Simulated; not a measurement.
## Electronic structure of ClGaGeH₄ (SMILES [Cl][GaH][GeH3]) in real space

Input

```
crystal:
  periodic: [false, false, false]
  atoms:
    - {symbol: Cl, position_ang: [-2.934964, 0.873953, -0.466594]}
    - {symbol: Ga, position_ang: [-0.792758, 0.698644, -0.195388]}
    - {symbol: Ge, position_ang: [0.126977, -1.486404, -0.744939]}
    - {symbol: H, position_ang: [-0.122158, 2.016154, 0.322412]}
    - {symbol: H, position_ang: [1.650206, -1.540147, -0.523884]}
    - {symbol: H, position_ang: [-0.166787, -1.818953, -2.219528]}
    - {symbol: H, position_ang: [-0.534726, -2.565483, 0.131952]}
basis:
  gaussian: {orbitals: def2-TZVPD}
hamiltonian: {xc: {name: PBE0}}
output: {forces: true, orbitals: {seedname: orbitals}}
```

Launched as:

```sh
dft run input.yaml --threads 2 --pin off --max-ram 4350MiB --events-out events.jsonl --progress --plain --runs-dir runs
```

Geometry: PBE0-D3(BJ)/def2-SVP.

Level of theory: isolated molecule in a Gaussian basis; Kohn-Sham density functional theory, functional PBE0.

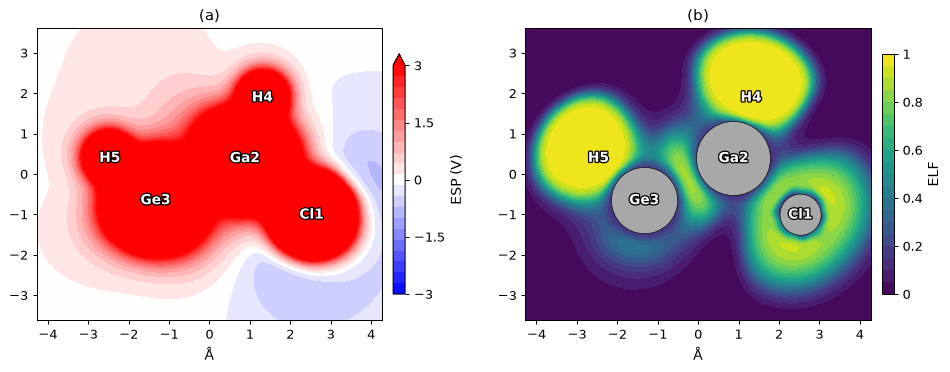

Figure 1. (a) molecular electrostatic potential; (b) electron localisation function on the plane of atoms Cl1, Ga2 and H4. Grey discs cover the atomic cores in the ELF map.

Question: Interpret the plot.

Answer: The section cuts through Cl, Ga, Ge and H sites.
Ga–Cl (2.17 Å): the ELF peaks at about 0.85 in the valence shell of Cl, 0.9 Å from its nucleus, and is about 0.55 at the midpoint.
Ga–Ge (2.43 Å): the ELF peaks at about 0.85 between the atoms: localised, covalent bonding.
Ge–H (1.54 Å): the ELF climbs to about 1 towards the hydrogen.
Ga–H (1.57 Å): the ELF climbs to about 1 towards the hydrogen.
The ELF also peaks beside Cl1, away from the bonds: lone-pair regions.
In this plane, outside the dense part of the molecule, the potential is most negative (−0.8 V) near Cl1.

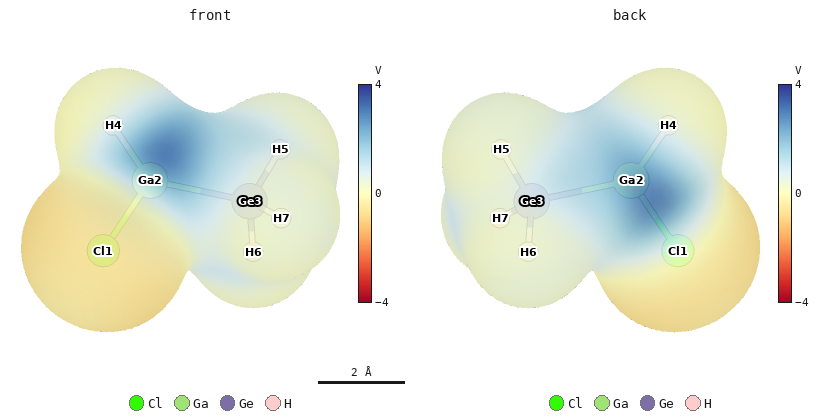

Figure 2. The electrostatic potential painted on the density surface at 0.002 e/bohr³, seen from the front and from behind; red is negative and blue positive.

Question: Where is the surface potential most negative and most positive?

Answer: The most negative region (about −0.7 V) lies over Cl1, the most positive (about +3.0 V) over Ga2.

Question: What dipole moment does the calculation give?

Answer: Its dipole moment is 2.14 D.

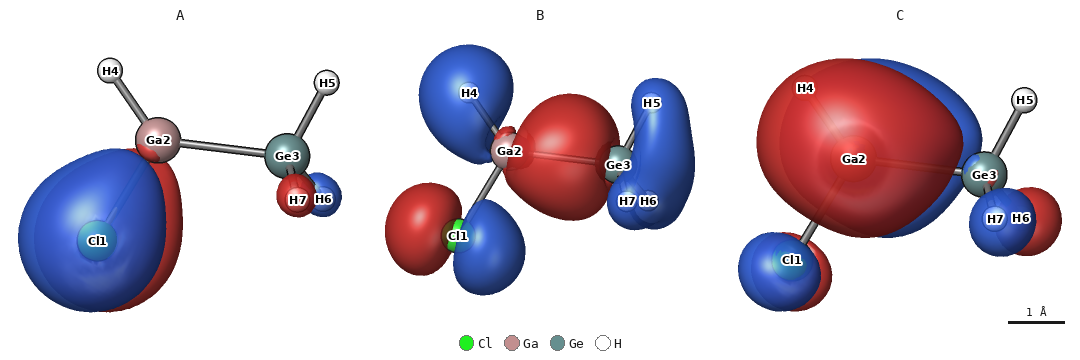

Figure 3. Three frontier orbitals at ±0.08 Å⁻³ᐟ² (blue and red are the two phases), in no order.

Question: Order the three orbitals by energy and name them.

Answer: A is the HOMO−1 (−9.13 eV). By Hirshfeld shares it lies mainly on Cl1 (about 90 %) and Ga2 (about 10 %); largely a lone pair of Cl1. B is the HOMO (−7.84 eV). Its weight (Hirshfeld) is mainly on Ge3 (about 30 %), Cl1 (about 25 %), Ga2 (about 25 %) and H4 (about 15 %). C is the LUMO (−2.10 eV). Its weight (Hirshfeld) is mainly on Ga2 (about 65 %), Ge3 (about 15 %) and Cl1 (about 10 %).

Question: What is the HOMO–LUMO gap?

Answer: 5.74 eV between the orbital energies.

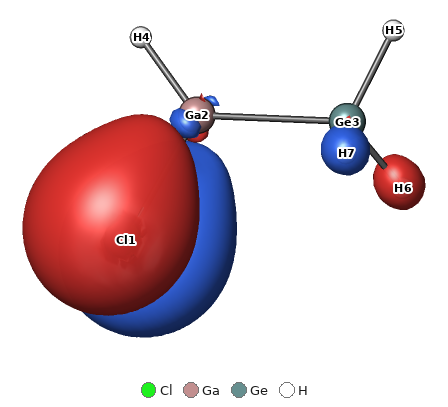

Figure 4. The HOMO−1 at ±0.08 Å⁻³ᐟ² (red and blue are the two phases), seen at a tilt.

Question: Where does this orbital lie, and at what energy?

Answer: It lies mainly on Cl1 (about 90 %) and Ga2 (about 10 %); largely a lone pair of Cl1. Its energy is −9.13 eV.

Timing: the run behind this (7 atoms in its input) took 4.2 s on 2 threads of Intel Xeon 6975P-C (Granite Rapids). The host was shared with other jobs. The program was a development build.
